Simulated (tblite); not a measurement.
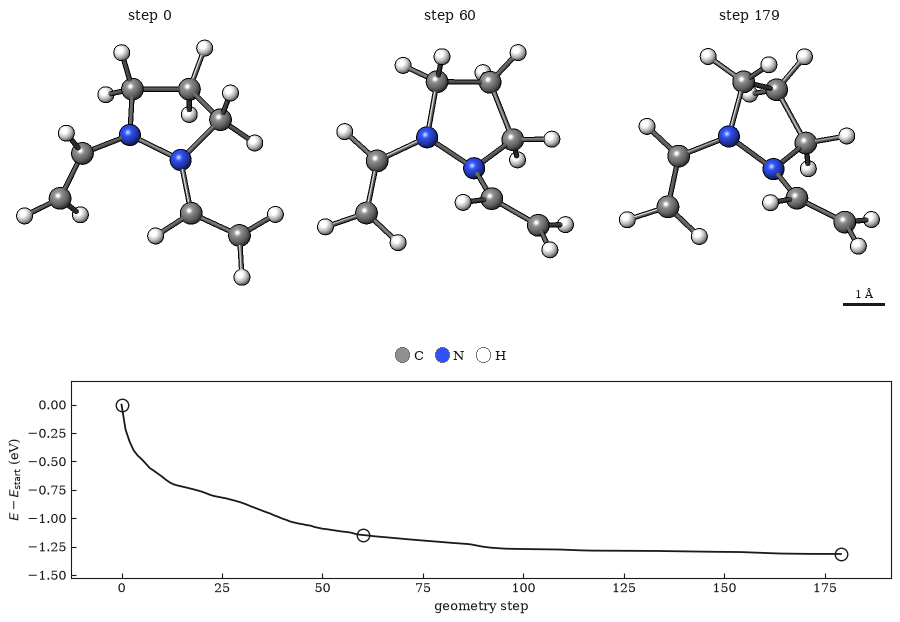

Frames of a relaxation of C7H12N2, marked on the history of the run. A ball-and-stick model, seen at a tilt.

Method: GFN2-xTB geometry optimisation, gas phase (tblite 0.8.0). 

**Describe the path.**

Over 179 geometry steps the energy falls by 1.315 eV. The largest move after the best rigid fit is that of an H atom, 1.88 Å. By element the largest moves are H 1.88 Å, C 0.96 Å, N 0.33 Å. Near-neighbour distances that change, for instance: C–N 1.425 → 1.374 Å, C–H 1.136 → 1.088 Å, C–N 1.437 → 1.390 Å, C–H 1.105 → 1.074 Å. Among the angles between lasting bonds that change: N–C–C 115.1° → 125.5°, N–C–H 122.6° → 112.7°, C–N–N 126.4° → 117.0°. Cost: 1 s on 1 thread of Intel(R) Xeon(R) 6975P-C, with other jobs on the host. From step 0 to 60: an H atom moves most (1.72 Å), energy −1.147 eV. From step 60 to 179: an H atom moves most (0.98 Å), energy −0.167 eV.
